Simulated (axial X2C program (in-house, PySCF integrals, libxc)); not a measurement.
## Run report: TeO, relativistic diatomic calculation

System: TeO, single determinant with Ω = 1.
Method: PBE0, two-component X2C with atomic mean-field Coulomb and Gaunt terms, Te dyall-cv3z, O dyall-av3z (cores contracted) (axial X2C program (in-house, PySCF integrals, libxc)).

Results in brief:

- outcome: converged
- bond length rₑ: 1.812 Å
- ωₑ: 840.9 cm⁻¹
- energy at the minimum: −6865.80951 hartree
- depth below the fragments: 3.80 eV
- hardware: 2 threads of Intel Xeon @ 2.50GHz (Skylake/Cascade Lake), 144 GiB of memory available, shared host
- wall time: 15 s (CPU time 30 s)
- peak memory: 3.4 GiB

Input:
```
{"zs": [52, 8], "q": 0, "bas": ["dyall-cv3z", "dyall-av3z"], "levels": ["PBE0", "HF", "TPSS", "BP86", "PW91"], "cc": true, "r0": 1.85, "thr": -2.0, "nmax": 140}
```

The line is the task of a batch: nuclear charges, charge, bases, the levels to run, a first guess of the distance and further settings. This report covers PBE0 with spin-orbit coupling. The log is that of the reference distance 1.817 Å.

Launched within a batch (the task file carries these settings):
```bash
python <driver script> task.json out
```

Log:
```
two-component X2C + atomic mean field  PBE0
basis functions 178  fitting functions 913  grid points 5079
iter        total energy     max residual
   1      -6863.280329350     5.90e+00
   2      -6865.772319982     4.72e-02
   3      -6865.475328899     1.60e-01
   4      -6865.796374724     2.80e-02
   5      -6865.809349176     3.43e-03
   6      -6865.809471213     1.53e-03
   7      -6865.809492330     5.63e-04
   8      -6865.809498153     1.42e-04
   9      -6865.809498665     3.11e-05
  10      -6865.809498719     1.75e-05
  11      -6865.809498729     5.88e-06
  12      -6865.809498730     4.61e-07
converged
one-electron -9657.16942715  Coulomb 2859.96894313  exact exchange -45.71546235  xc functional -139.99915093  nuclear repulsion 121.15449628  atomic mean-field constant -4.04889771
```

The points of the curve:

| R (Å) | E (hartree) | dipole (D; origin at the first atom, positive when the second is positive) | highest filled (eV) | lowest empty (eV) |
| --- | --- | --- | --- | --- |
| 1.581 | −6865.752853 | −2.22 | −6.33 | −3.08 |
| 1.653 | −6865.786449 | −2.49 | −6.52 | −3.27 |
| 1.708 | −6865.800559 | −2.67 | −6.66 | −3.42 |
| 1.762 | −6865.807674 | −2.83 | −6.79 | −3.56 |
| 1.817 | −6865.809499 | −2.96 | −6.92 | −3.69 |
| 1.881 | −6865.806693 | −3.10 | −7.06 | −3.84 |
| 1.944 | −6865.800094 | −3.20 | −7.18 | −3.97 |
| 2.026 | −6865.787967 | −3.29 | −7.32 | −4.11 |
| 2.126 | −6865.770184 | −3.33 | −7.45 | −4.22 |
| 2.271 | −6865.743575 | −3.22 | −7.52 | −4.37 |
| 2.471 | −6865.712568 | −3.12 | −7.55 | −4.56 |
| 2.725 | −6865.687303 | −2.73 | −7.53 | −4.58 |

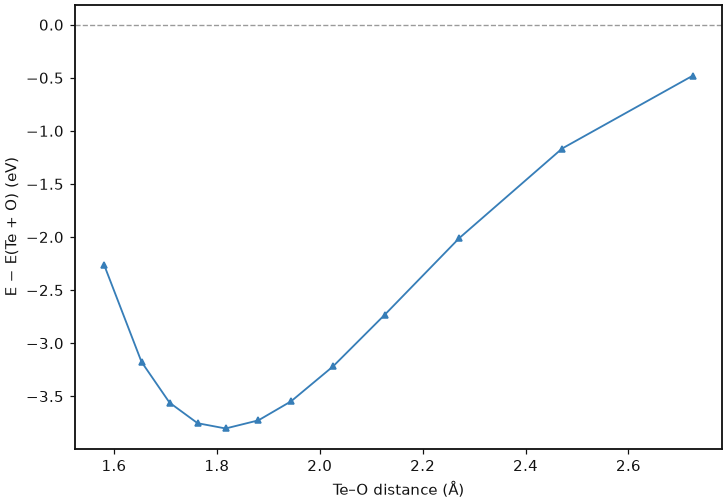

Fig. 1: Energy at 12 bond lengths, for one set of occupations held fixed; the line joins the points. A polynomial of degree 6 through 9 points gives rₑ = 1.812 Å, ωₑ = 840.9 cm⁻¹, ωₑxₑ = 3.5 cm⁻¹ and Bₑ = 0.3604 cm⁻¹. The minimum lies 3.80 eV below Te + O, each computed as one determinant at the same level.

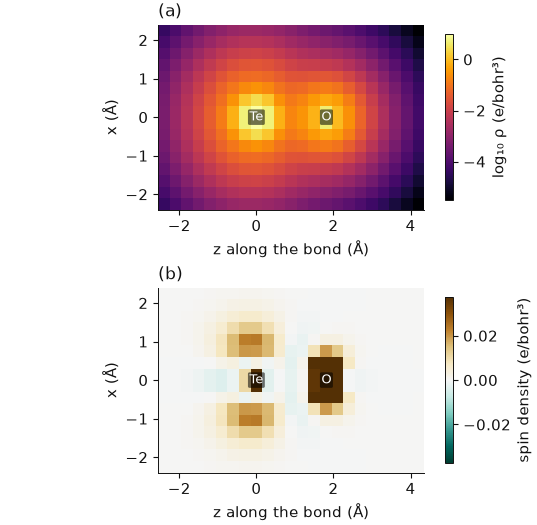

Fig. 2: (a) electron density on a logarithmic scale; (b) spin density, in a plane that holds the axis, at 1.82 Å, on points 0.3 Å apart (one half computed, the other mirrored); the structure near the nuclei is finer than these points.

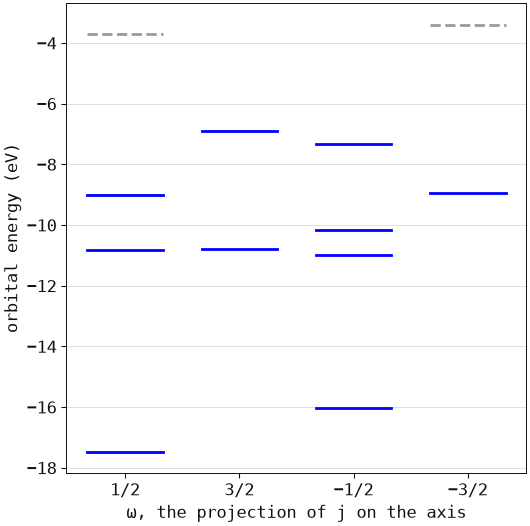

Fig. 3: Orbital energies near the frontier at 1.82 Å, filled (solid) and empty (dashed). The highest filled spinor (3/2; 69 % Te p, 20 % O p) lies at −6.92 eV, the lowest empty one (1/2; 56 % Te p, 32 % O p) at −3.69 eV.
